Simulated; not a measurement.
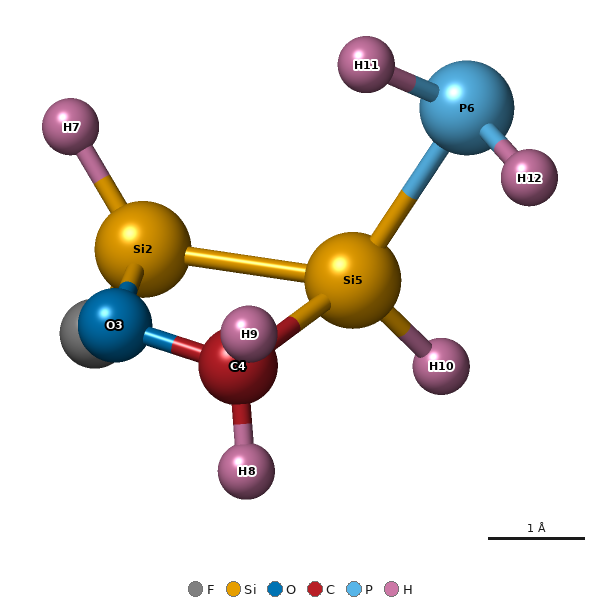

*The structure as given in the input (ball-and-stick view, seen at a tilt; atoms are numbered from 1 in the order of the input).*

## CH$_{6}$FOPSi$_{2}$: nudged elastic band (part 1 of 2)

The run: nudged elastic band of CH$_{6}$FOPSi$_{2}$. Method and program: RKS PBE/def2-SVP.

The run did not end well. One setting was made poor on purpose. It belongs to a series of runs on one base structure; here: band between the two ends.

**Input**
```yaml
crystal:
  periodic: [false, false, false]
  atoms:
    - { symbol: F, position_ang: [-0.0696, 3.129768, -0.527651] }
    - { symbol: Si, position_ang: [0.298908, 1.770979, 0.316579] }
    - { symbol: O, position_ang: [-1.082221, 1.06485, 1.007456] }
    - { symbol: C, position_ang: [-1.339216, -0.15667, 0.263844] }
    - { symbol: Si, position_ang: [0.26536, -0.261125, -0.850588] }
    - { symbol: P, position_ang: [1.86075, -1.821054, -0.372336] }
    - { symbol: H, position_ang: [1.27655, 2.221464, 1.361881] }
    - { symbol: H, position_ang: [-2.279125, -0.065594, -0.325801] }
    - { symbol: H, position_ang: [-1.460004, -1.006556, 0.969906] }
    - { symbol: H, position_ang: [0.024983, -0.281115, -2.337886] }
    - { symbol: H, position_ang: [1.634344, -1.722374, 1.048428] }
    - { symbol: H, position_ang: [0.94627, -2.927573, -0.519732] }
basis:
  gaussian: { orbitals: def2-SVP }
hamiltonian:
  xc: pbe
neb:
  order_check: false
  images: 5
  f_tol: 0.05
  max_iterations: 60
  max_displacement: 0.02
  optimiser: fire
  final_atoms:
    - { symbol: F, position_ang: [-0.10916518, 3.21607282, -0.4538924] }
    - { symbol: Si, position_ang: [0.30272247, 1.71049803, 0.06347021] }
    - { symbol: O, position_ang: [-1.47419275, -0.15693233, 1.41871151] }
    - { symbol: C, position_ang: [-1.04374345, 0.39351691, 0.20543808] }
    - { symbol: Si, position_ang: [0.33966049, -0.27900471, -1.05009537] }
    - { symbol: P, position_ang: [1.95081695, -1.75636409, -0.40694439] }
    - { symbol: H, position_ang: [1.22788752, 1.83922514, 1.23765217] }
    - { symbol: H, position_ang: [-1.86544847, 0.69617588, -0.50464272] }
    - { symbol: H, position_ang: [-1.95749805, -0.98021353, 1.21135957] }
    - { symbol: H, position_ang: [-0.14163086, -0.55853413, -2.44838986] }
    - { symbol: H, position_ang: [1.84059077, -1.34091062, 0.97583742] }
    - { symbol: H, position_ang: [1.00699957, -2.83852938, -0.21440421] }
  initial_path:
    images:
      - { positions_ang: [[-0.0696, 3.129768, -0.527651], [0.298908, 1.770979, 0.316579], [-1.082221, 1.06485, 1.007456], [-1.339216, -0.15667, 0.263844], [0.26536, -0.261125, -0.850588], [1.86075, -1.821054, -0.372336], [1.27655, 2.221464, 1.361881], [-2.279125, -0.065594, -0.325801], [-1.460004, -1.006556, 0.969906], [0.024983, -0.281115, -2.337886], [1.634344, -1.722374, 1.048428], [0.94627, -2.927573, -0.519732]] }
      - { positions_ang: [[-0.24859097, 3.01165474, -0.47284138], [0.26648591, 1.72823607, 0.30422899], [-1.0040618, 0.92546067, 1.05213335], [-1.29113363, -0.17354926, 0.19605985], [0.30405665, -0.23883404, -0.87656105], [1.82377909, -1.80294754, -0.33636062], [1.30773793, 2.19231926, 1.27710046], [-2.21783859, 0.02859575, -0.37634237], [-1.44587693, -0.83093803, 1.0735326], [0.08038789, -0.24239945, -2.34764501], [1.5557539, -1.74075401, 1.07587222], [0.94629956, -2.91184415, -0.53507704]] }
      - { positions_ang: [[-0.42758194, 2.89354148, -0.41803176], [0.23406381, 1.68549313, 0.29187897], [-0.92590261, 0.78607135, 1.0968107], [-1.24305126, -0.19042853, 0.12827569], [0.34275329, -0.21654308, -0.90253411], [1.78680818, -1.78484108, -0.30038524], [1.33892586, 2.16317451, 1.19231993], [-2.15655217, 0.1227855, -0.42688374], [-1.43174986, -0.65532005, 1.1771592], [0.13579278, -0.2036839, -2.35740401], [1.4771638, -1.75913402, 1.10331644], [0.94632911, -2.89611529, -0.55042208]] }
      - { positions_ang: [[-0.60657292, 2.77542822, -0.36322214], [0.20164172, 1.6427502, 0.27952896], [-0.84774341, 0.64668202, 1.14148805], [-1.19496889, -0.20730779, 0.06049154], [0.38144994, -0.19425212, -0.92850716], [1.74983727, -1.76673463, -0.26440986], [1.37011379, 2.13402977, 1.10753939], [-2.09526576, 0.21697524, -0.47742511], [-1.41762278, -0.47970208, 1.28078579], [0.19119768, -0.16496836, -2.36716302], [1.3985737, -1.77751403, 1.13076067], [0.94635867, -2.88038644, -0.56576711]] }
      - { positions_ang: [[-0.44077034, 2.92230975, -0.39344556], [0.23533531, 1.66533281, 0.20750938], [-1.05655986, 0.37881057, 1.23389587], [-1.14456041, -0.00703289, 0.10880705], [0.36752012, -0.22250298, -0.96903656], [1.81683049, -1.76327778, -0.31192137], [1.32270503, 2.03576156, 1.15091032], [-2.01866, 0.37670879, -0.48649765], [-1.59758121, -0.64653923, 1.25764372], [0.08025483, -0.29615695, -2.39423863], [1.54591272, -1.63197956, 1.07911958], [0.9665723, -2.86643409, -0.44864615]] }
      - { positions_ang: [[-0.27496776, 3.06919129, -0.42366898], [0.26902889, 1.68791542, 0.13548979], [-1.26537631, 0.11093912, 1.32630369], [-1.09415193, 0.19324201, 0.15712257], [0.3535903, -0.25075384, -1.00956597], [1.88382372, -1.75982093, -0.35943288], [1.27529628, 1.93749335, 1.19428124], [-1.94205424, 0.53644233, -0.49557018], [-1.77753963, -0.81337638, 1.23450165], [-0.03068802, -0.42734554, -2.42131425], [1.69325175, -1.48644509, 1.0274785], [0.98678594, -2.85248174, -0.33152518]] }
      - { positions_ang: [[-0.10916518, 3.21607282, -0.4538924], [0.30272247, 1.71049803, 0.06347021], [-1.47419275, -0.15693233, 1.41871151], [-1.04374345, 0.39351691, 0.20543808], [0.33966049, -0.27900471, -1.05009537], [1.95081695, -1.75636409, -0.40694439], [1.22788752, 1.83922514, 1.23765217], [-1.86544847, 0.69617588, -0.50464272], [-1.95749805, -0.98021353, 1.21135957], [-0.14163086, -0.55853413, -2.44838986], [1.84059077, -1.34091062, 0.97583742], [1.00699957, -2.83852938, -0.21440421]] }
```

Machine: 2 threads of Intel Xeon (Granite Rapids), 16 GiB of memory available, shared host.

Launch command:
```bash
dft run input.yaml --threads 2 --pin off --max-ram 3072MiB --backend cpu --events-out ev --progress --plain --runs-dir out
```

**Log**
```
Engine: dft, x86_64-unknown-linux-gnu
Functional definition: PBE
  parameter kappa = 0.804
  parameter beta = 0.06672455060314922
  exchange = pbe_x(kappa = kappa, mu = beta*pi^2/3)
  correlation = pbe_c(beta = beta)
1396 factors; their error is unknown
mean field evaluation 1: about -30905.7598 eV, gradient 6.0e1 eV
mean field evaluation 2: about -30849.8523 eV, gradient 1.7e2 eV
mean field evaluation 4: about -30913.0160 eV, gradient 1.6e1 eV
mean field evaluation 8: about -30913.4638 eV, gradient 1.6e-1 eV
mean field evaluation 16: about -30913.3731 eV, gradient 8.7e-4 eV
mean field -30913.37309174 eV, -1136.0455072845 hartree, gradient 3.3e-5 eV, S^2 0.000000; 0 other end points of the search recorded, 0 dependent functions left out
the calculation of the forces begins
reference -30913.37312906 eV, -1136.0455086560 hartree; 36, 36 occupied and 90, 90 virtual orbitals, 1396 factors
1396 factors; their error is unknown
mean field evaluation 32: about -30911.5823 eV, gradient 3.6e-2 eV
mean field -30911.58226141 eV, -1135.9796954838 hartree, gradient 4.1e-5 eV, S^2 0.000000; 0 other end points of the search recorded, 0 dependent functions left out
[... from here on the field's lines of each further geometry are left out, up to the last ...]
WARN: NEB end point (image 6): max|allowed force component| = 1.033e-1 eV/Å (the criterion of neb.relax_end_points is 1.000e-2). That is over neb.f_tol: it is no minimum, so the barrier can be far off. Relax it first
NEB iter   1: max|band force component| = 1.633e1 eV/Å  barrier→ = 8.0925 eV  barrier← = 6.3016 eV  Δτ_max = 0.0200 Å  (234 SCF iters)
NEB iter   2: max|band force component| = 1.283e1 eV/Å  barrier→ = 7.4225 eV  barrier← = 5.6316 eV  Δτ_max = 0.0200 Å  (158 SCF iters)
NEB iter   3: max|band force component| = 9.980e0 eV/Å  barrier→ = 6.8805 eV  barrier← = 5.0897 eV  Δτ_max = 0.0200 Å  (155 SCF iters)
NEB iter   4: max|band force component| = 7.667e0 eV/Å  barrier→ = 6.4411 eV  barrier← = 4.6503 eV  Δτ_max = 0.0200 Å  (156 SCF iters)
NEB iter   5: max|band force component| = 5.798e0 eV/Å  barrier→ = 6.0808 eV  barrier← = 4.2900 eV  Δτ_max = 0.0200 Å  (155 SCF iters)
NEB iter   6: max|band force component| = 4.293e0 eV/Å  barrier→ = 5.7762 eV  barrier← = 3.9854 eV  Δτ_max = 0.0200 Å  (155 SCF iters)
NEB iter   7: max|band force component| = 3.763e0 eV/Å  barrier→ = 5.5020 eV  barrier← = 3.7112 eV  Δτ_max = 0.0200 Å  (153 SCF iters)
NEB iter   8: max|band force component| = 3.679e0 eV/Å  barrier→ = 5.2808 eV  barrier← = 3.4900 eV  Δτ_max = 0.0200 Å  (153 SCF iters)
NEB iter   9: max|band force component| = 3.598e0 eV/Å  barrier→ = 5.0796 eV  barrier← = 3.2888 eV  Δτ_max = 0.0200 Å  (156 SCF iters)
NEB iter  10: max|band force component| = 3.518e0 eV/Å  barrier→ = 4.8832 eV  barrier← = 3.0924 eV  Δτ_max = 0.0200 Å  (156 SCF iters)
NEB iter  11: max|band force component| = 3.438e0 eV/Å  barrier→ = 4.6854 eV  barrier← = 2.8946 eV  Δτ_max = 0.0200 Å  (155 SCF iters)
NEB iter  12: max|band force component| = 3.358e0 eV/Å  barrier→ = 4.4847 eV  barrier← = 2.6939 eV  Δτ_max = 0.0200 Å  (150 SCF iters)
NEB iter  13: max|band force component| = 3.278e0 eV/Å  barrier→ = 4.2826 eV  barrier← = 2.4917 eV  Δτ_max = 0.0200 Å  (149 SCF iters)
NEB iter  14: max|band force component| = 3.195e0 eV/Å  barrier→ = 4.0826 eV  barrier← = 2.2918 eV  Δτ_max = 0.0200 Å  (148 SCF iters)
NEB iter  15: max|band force component| = 3.108e0 eV/Å  barrier→ = 3.8899 eV  barrier← = 2.0991 eV  Δτ_max = 0.0200 Å  (149 SCF iters)
NEB iter  16: max|band force component| = 3.018e0 eV/Å  barrier→ = 3.7099 eV  barrier← = 1.9191 eV  Δτ_max = 0.0200 Å  (149 SCF iters)
NEB iter  17: max|band force component| = 2.921e0 eV/Å  barrier→ = 3.5477 eV  barrier← = 1.7569 eV  Δτ_max = 0.0200 Å  (141 SCF iters)
NEB iter  18: max|band force component| = 2.817e0 eV/Å  barrier→ = 3.4073 eV  barrier← = 1.6164 eV  Δτ_max = 0.0200 Å  (142 SCF iters)
NEB iter  19: max|band force component| = 2.706e0 eV/Å  barrier→ = 3.2908 eV  barrier← = 1.5000 eV  Δτ_max = 0.0200 Å  (143 SCF iters)
NEB iter  20: max|band force component| = 2.586e0 eV/Å  barrier→ = 3.1985 eV  barrier← = 1.4077 eV  Δτ_max = 0.0200 Å  (142 SCF iters)
NEB iter  21: max|band force component| = 2.458e0 eV/Å  barrier→ = 3.1290 eV  barrier← = 1.3381 eV  Δτ_max = 0.0200 Å  (142 SCF iters)
NEB iter  22: max|band force component| = 2.321e0 eV/Å  barrier→ = 3.0796 eV  barrier← = 1.2888 eV  Δτ_max = 0.0200 Å  (143 SCF iters)
NEB iter  23: max|band force component| = 2.176e0 eV/Å  barrier→ = 3.0475 eV  barrier← = 1.2566 eV  Δτ_max = 0.0200 Å  (142 SCF iters)
NEB iter  24: max|band force component| = 2.025e0 eV/Å  barrier→ = 3.0298 eV  barrier← = 1.2389 eV  Δτ_max = 0.0200 Å  (142 SCF iters)
NEB iter  25: max|band force component| = 1.867e0 eV/Å  barrier→ = 3.0241 eV  barrier← = 1.2333 eV  Δτ_max = 0.0200 Å  (143 SCF iters)
NEB iter  26: max|band force component| = 1.705e0 eV/Å  barrier→ = 3.0287 eV  barrier← = 1.2379 eV  Δτ_max = 0.0200 Å  (142 SCF iters)
NEB iter  27: max|band force component| = 1.539e0 eV/Å  barrier→ = 3.0423 eV  barrier← = 1.2515 eV  Δτ_max = 0.0200 Å  (143 SCF iters)
NEB iter  28: max|band force component| = 1.373e0 eV/Å  barrier→ = 3.0643 eV  barrier← = 1.2735 eV  Δτ_max = 0.0200 Å  (144 SCF iters)
NEB iter  29: max|band force component| = 1.208e0 eV/Å  barrier→ = 3.0944 eV  barrier← = 1.3036 eV  Δτ_max = 0.0200 Å  (143 SCF iters)
NEB iter  30: max|band force component| = 1.102e0 eV/Å  barrier→ = 3.1326 eV  barrier← = 1.3418 eV  Δτ_max = 0.0200 Å  (141 SCF iters)
NEB iter  31: max|band force component| = 1.014e0 eV/Å  barrier→ = 3.1794 eV  barrier← = 1.3886 eV  Δτ_max = 0.0200 Å  (140 SCF iters)
NEB iter  32: max|band force component| = 9.225e-1 eV/Å  barrier→ = 3.2354 eV  barrier← = 1.4446 eV  Δτ_max = 0.0200 Å  (142 SCF iters)
NEB iter  33: max|band force component| = 8.272e-1 eV/Å  barrier→ = 3.3014 eV  barrier← = 1.5106 eV  Δτ_max = 0.0182 Å  (149 SCF iters)
NEB iter  34: max|band force component| = 7.385e-1 eV/Å  barrier→ = 3.3714 eV  barrier← = 1.5806 eV  Δτ_max = 0.0200 Å  (142 SCF iters)
NEB iter  35: max|band force component| = 6.590e-1 eV/Å  barrier→ = 3.4544 eV  barrier← = 1.6635 eV  Δτ_max = 0.0135 Å  (149 SCF iters)
NEB iter  36: max|band force component| = 6.283e-1 eV/Å  barrier→ = 3.5230 eV  barrier← = 1.7322 eV  Δτ_max = 0.0200 Å  (142 SCF iters)
NEB iter  37: max|band force component| = 5.832e-1 eV/Å  barrier→ = 3.6277 eV  barrier← = 1.8369 eV  Δτ_max = 0.0117 Å  (147 SCF iters)
NEB iter  38: max|band force component| = 5.592e-1 eV/Å  barrier→ = 3.6896 eV  barrier← = 1.8987 eV  Δτ_max = 0.0200 Å  (143 SCF iters)
NEB iter  39: max|band force component| = 5.189e-1 eV/Å  barrier→ = 3.7953 eV  barrier← = 2.0045 eV  Δτ_max = 0.0104 Å  (149 SCF iters)
NEB iter  40: max|band force component| = 7.086e0 eV/Å  barrier→ = 3.8478 eV  barrier← = 2.0570 eV  CI = image 4  Δτ_max = 0.0200 Å  (143 SCF iters)
NEB iter  41: max|band force component| = 7.400e0 eV/Å  barrier→ = 4.1807 eV  barrier← = 2.3898 eV  CI = image 4  Δτ_max = 0.0200 Å  (122 SCF iters)
NEB iter  42: max|band force component| = 7.602e0 eV/Å  barrier→ = 4.5173 eV  barrier← = 2.7265 eV  CI = image 4  Δτ_max = 0.0200 Å  (117 SCF iters)
NEB iter  43: max|band force component| = 7.679e0 eV/Å  barrier→ = 4.8481 eV  barrier← = 3.0572 eV  CI = image 4  Δτ_max = 0.0200 Å  (115 SCF iters)
NEB iter  44: max|band force component| = 7.611e0 eV/Å  barrier→ = 5.1673 eV  barrier← = 3.3765 eV  CI = image 4  Δτ_max = 0.0200 Å  (117 SCF iters)
NEB iter  45: max|band force component| = 7.343e0 eV/Å  barrier→ = 5.4674 eV  barrier← = 3.6766 eV  CI = image 4  Δτ_max = 0.0200 Å  (122 SCF iters)
NEB iter  46: max|band force component| = 6.758e0 eV/Å  barrier→ = 5.7364 eV  barrier← = 3.9455 eV  CI = image 4  Δτ_max = 0.0200 Å  (122 SCF iters)
NEB iter  47: max|band force component| = 5.633e0 eV/Å  barrier→ = 5.9518 eV  barrier← = 4.1610 eV  CI = image 4  Δτ_max = 0.0200 Å  (121 SCF iters)
NEB iter  48: max|band force component| = 3.709e0 eV/Å  barrier→ = 6.0740 eV  barrier← = 4.2831 eV  CI = image 4  Δτ_max = 0.0200 Å  (128 SCF iters)
NEB iter  49: max|band force component| = 2.859e0 eV/Å  barrier→ = 6.0555 eV  barrier← = 4.2646 eV  CI = image 4  Δτ_max = 0.0200 Å  (133 SCF iters)
NEB iter  50: max|band force component| = 2.269e0 eV/Å  barrier→ = 5.9054 eV  barrier← = 4.1146 eV  CI = image 4  Δτ_max = 0.0200 Å  (141 SCF iters)
NEB iter  51: max|band force component| = 2.158e0 eV/Å  barrier→ = 5.7681 eV  barrier← = 3.9772 eV  CI = image 4  Δτ_max = 0.0200 Å  (141 SCF iters)
NEB iter  52: max|band force component| = 2.031e0 eV/Å  barrier→ = 5.6610 eV  barrier← = 3.8701 eV  CI = image 4  Δτ_max = 0.0200 Å  (143 SCF iters)
NEB iter  53: max|band force component| = 1.891e0 eV/Å  barrier→ = 5.5705 eV  barrier← = 3.7797 eV  CI = image 4  Δτ_max = 0.0200 Å  (142 SCF iters)
NEB iter  54: max|band force component| = 1.740e0 eV/Å  barrier→ = 5.4907 eV  barrier← = 3.6999 eV  CI = image 4  Δτ_max = 0.0200 Å  (141 SCF iters)
NEB iter  55: max|band force component| = 1.585e0 eV/Å  barrier→ = 5.4181 eV  barrier← = 3.6272 eV  CI = image 4  Δτ_max = 0.0200 Å  (134 SCF iters)
NEB iter  56: max|band force component| = 1.429e0 eV/Å  barrier→ = 5.3503 eV  barrier← = 3.5594 eV  CI = image 4  Δτ_max = 0.0200 Å  (135 SCF iters)
NEB iter  57: max|band force component| = 1.277e0 eV/Å  barrier→ = 5.2856 eV  barrier← = 3.4948 eV  CI = image 4  Δτ_max = 0.0200 Å  (136 SCF iters)
NEB iter  58: max|band force component| = 1.135e0 eV/Å  barrier→ = 5.2225 eV  barrier← = 3.4317 eV  CI = image 4  Δτ_max = 0.0200 Å  (135 SCF iters)
NEB iter  59: max|band force component| = 1.006e0 eV/Å  barrier→ = 5.1597 eV  barrier← = 3.3689 eV  CI = image 4  Δτ_max = 0.0194 Å  (142 SCF iters)
the calculation of the forces begins
reference -30908.27514948 eV, -1135.8581613621 hartree; 36, 36 occupied and 90, 90 virtual orbitals, 1396 factors
these checks for a lower state are left out or cut short: starts, cluster_reference, orbital_swaps, neighbouring_geometries, increment
1396 factors; their error is unknown
mean field evaluation 2080: about -30911.1510 eV, gradient 7.5e-6 eV
mean field -30911.15102143 eV, -1135.9638477067 hartree, gradient 7.5e-6 eV, S^2 0.000000; 0 other end points of the search recorded, 0 dependent functions left out
the calculation of the forces begins
reference -30911.15105832 eV, -1135.9638490625 hartree; 36, 36 occupied and 90, 90 virtual orbitals, 1396 factors
NEB iter  60: max|band force component| = 8.987e-1 eV/Å  barrier→ = 5.0980 eV  barrier← = 3.3071 eV  CI = image 4  Δτ_max = 0.0200 Å  (144 SCF iters)
```

Timing: the PBE/def2-SVP path search behind this (12 atoms in its input) lasted 7.1 min of wall time on 2 threads of Intel Xeon 6975P-C (Granite Rapids). The machine was shared with other jobs. The program was a development build.
